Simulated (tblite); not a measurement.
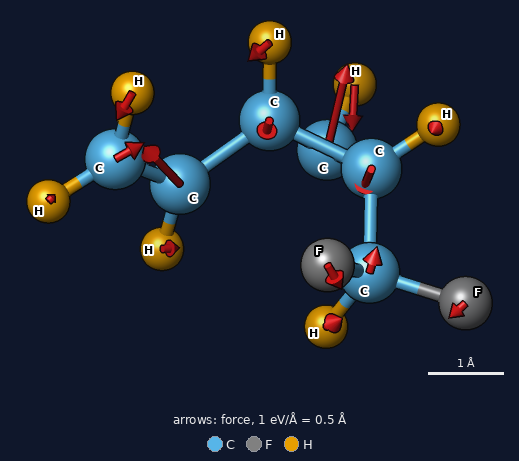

Starting geometry of C6H7F2 (multiplicity 2) with the computed forces as red arrows. Style: ball-and-stick. Shown at a tilt.

Theory: GFN2-xTB geometry optimisation, gas phase in tblite. 

Is this structure relaxed? If not, where do the atoms go?

Answer. It isn't relaxed: the largest force vector, on a C atom, is 2.75 eV/Å. The final displacements have little in common with the starting forces (cosine between the two patterns 0.25). After 74 geometry steps the energy has fallen by 13.7 kcal/mol. The largest move after the best rigid fit is that of an F atom, 0.61 Å. Largest moves by element: F 0.61 Å, H 0.49 Å, C 0.24 Å. Among the contacts that change: C–H 1.113 → 1.067 Å, C–C 1.508 → 1.463 Å, C–F 1.381 → 1.358 Å, C–C 1.518 → 1.539 Å. Among the angles between lasting bonds that change: C–C–H 112.9° → 133.9°, C–C–H 118.2° → 132.6°, C–C–C 112.7° → 122.0°. Among other motions, torsion angles change about C–C by about 25°. Cost: 0.31 s on 1 thread of Arm Neoverse V2 (shared host).
